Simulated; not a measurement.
**ClNa: rigid scan of one bond length from a Python script**

How does the energy of ClNa change as one bond is stretched? Aim: a rigid scan of one bond length, for ClNa, run from a script.

All numbers are computed with an electronic-structure code through its Python package. Level of theory: CAM-B3LYP/6-31G*.

### Step 1. Starting point

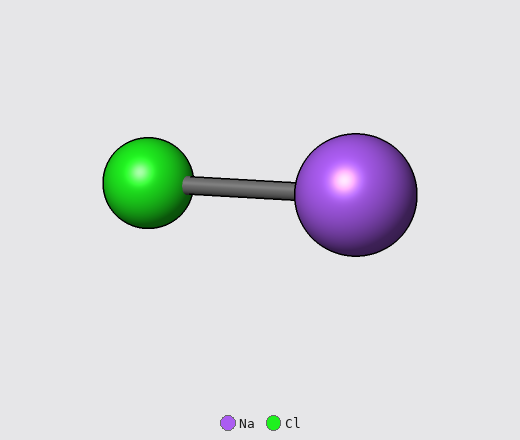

The structure that the script starts from, seen from a chosen angle (sodium purple, chlorine green).

The script holds or builds the structure itself.

### Step 2. Script

File clna_scan.py:

```python
# -*- coding: utf-8 -*-
import dft
from ase.data import atomic_masses, atomic_numbers
import matplotlib.pyplot as plt
import numpy as np

BASIS_SET = "6-31G*"
XC = "CAM-B3LYP"


def main():
    geometry_ang = [
        ("Na", (0.0, 0.0, 0.0)),
        ("Cl", (0.0, 0.0, 2.545)),
    ]
    clna = dft.Crystal.molecule()
    for symbol, xyz in geometry_ang:
        clna = clna.atom(symbol, xyz)

    symbols = [site.symbol for site in clna.cartesian_sites]
    start = np.array([site.position_ang for site in clna.cartesian_sites])
    axis = (start[1] - start[0]) / np.linalg.norm(start[1] - start[0])
    moving = [1]
    lengths, energies = [2.24, 2.341, 2.443, 2.545, 2.647, 2.749, 2.85, 3.003], []
    for length in lengths:
        xyz = start.copy()
        xyz[moving] += (length - np.linalg.norm(start[1] - start[0])) * axis
        point = dft.Crystal.molecule()
        for symbol, place in zip(symbols, xyz):
            point = point.atom(symbol, place.tolist())
        calc = (
            point.calculation()
            .basis(gaussian=BASIS_SET)
            .functional(XC)
        )
        summary = calc.run(threads=1, backend="cpu").report
        energies.append(summary["free_energy_ev"])
        print(f"r = {length:6.3f} A  E = {energies[-1]:.5f} eV  <S^2> = {abs(summary['mean_field']['state']['spin_squared']):.3f}")

    fit = np.polynomial.Polynomial.fit(lengths, np.array(energies) - min(energies), 4).convert()
    roots = [r.real for r in fit.deriv().roots() if abs(r.imag) < 1e-9 and fit.deriv(2)(r.real) > 0]
    r_e = min(roots, key=lambda r: abs(r - lengths[int(np.argmin(energies))]))
    print(f"minimum of the fit at {r_e:.4f} A, force constant {fit.deriv(2)(r_e):.2f} eV/A^2")
    m1, m2 = (atomic_masses[atomic_numbers[s]] for s in symbols)
    mu = m1 * m2 / (m1 + m2)
    print(f"harmonic wavenumber {521.4709 * np.sqrt(fit.deriv(2)(r_e) / mu):.0f} 1/cm, rotational constant {16.857629 / (mu * r_e ** 2):.4f} 1/cm")
    plt.figure(figsize=(4.5, 3))
    plt.plot(lengths, np.array(energies) - min(energies), "o-")
    plt.xlabel("bond length (A)")
    plt.ylabel("E - E(min) (eV)")
    plt.tight_layout()
    plt.savefig("scan.png", dpi=100)


if __name__ == "__main__":
    main()
```

### Step 3. The calls as engine input

The engine receives this input (first run):

```yaml
crystal:
  periodic: [false, false, false]
  atoms:
    - { symbol: Na, position_ang: [0.0, 0.0, 0.0] }
    - { symbol: Cl, position_ang: [0.0, 0.0, 2.24] }
basis:
  gaussian:
    orbitals: "6-31G*"
hamiltonian:
  xc: cam_b3lyp
```

### Step 4. Running it

On the command line:

```bash
$ python clna_scan.py
```

Standard output:

```text
r =  2.240 A  E = -16940.02458 eV  <S^2> = 0.000
r =  2.341 A  E = -16940.08103 eV  <S^2> = 0.000
r =  2.443 A  E = -16940.06081 eV  <S^2> = 0.000
r =  2.545 A  E = -16939.98744 eV  <S^2> = 0.000
r =  2.647 A  E = -16939.87847 eV  <S^2> = 0.000
r =  2.749 A  E = -16939.74654 eV  <S^2> = 0.000
r =  2.850 A  E = -16939.60213 eV  <S^2> = 0.000
r =  3.003 A  E = -16939.37071 eV  <S^2> = 0.000
minimum of the fit at 2.3614 A, force constant 6.83 eV/A^2
harmonic wavenumber 365 1/cm, rotational constant 0.2168 1/cm
```

Run time: 7 s. Hardware: 1 thread of Arm Neoverse V2, shared host; peak memory 0.19 GiB.

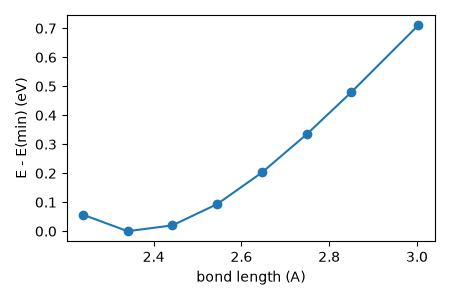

The script's own figure, scan.png.

### Step 5. Inputs of later runs

The engine's inputs for some of the other runs:

Run 2, against run 1:

```diff
@@ -5 +5 @@
-    - { symbol: Cl, position_ang: [0.0, 0.0, 2.24] }
+    - { symbol: Cl, position_ang: [0.0, 0.0, 2.341] }
```

Run 3, against run 1:

```diff
@@ -5 +5 @@
-    - { symbol: Cl, position_ang: [0.0, 0.0, 2.24] }
+    - { symbol: Cl, position_ang: [0.0, 0.0, 2.443] }
```

Run 5, against run 1:

```diff
@@ -5 +5 @@
-    - { symbol: Cl, position_ang: [0.0, 0.0, 2.24] }
+    - { symbol: Cl, position_ang: [0.0, 0.0, 2.647] }
```

### Step 6. The engine's runs

One row for each of the 8 runs:

```tsv
run	distance (Å)	energy from run 2 (eV)	SCF cycles	CPU time (s)
1	2.24	0.0565	13	0.7
2	2.34	0.0000	13	0.69
3	2.44	0.0202	13	0.69
4	2.54	0.0936	13	0.68
5	2.65	0.2026	15	0.74
6	2.75	0.3345	16	0.74
7	2.85	0.4789	15	0.73
8	3.00	0.7103	15	0.74
```

### Step 7. What came out

| quantity | value |
| --- | --- |
| bond length at the fit's minimum | 2.3614 Å |
| runs compared | 8 |
| range of energy | 0.710 eV |
| lowest point, distance (Å) | 2.34 |

In words: The lowest point is at 2.341 Å. At the shortest distance (2.24 Å) the energy is 0.06 eV higher, at the longest (3.00 Å) 0.71 eV. What to keep in mind:
- The basis set is modest, and single-reference methods fail as a bond breaks.
- The orbitals are restricted, so S² is zero by construction.
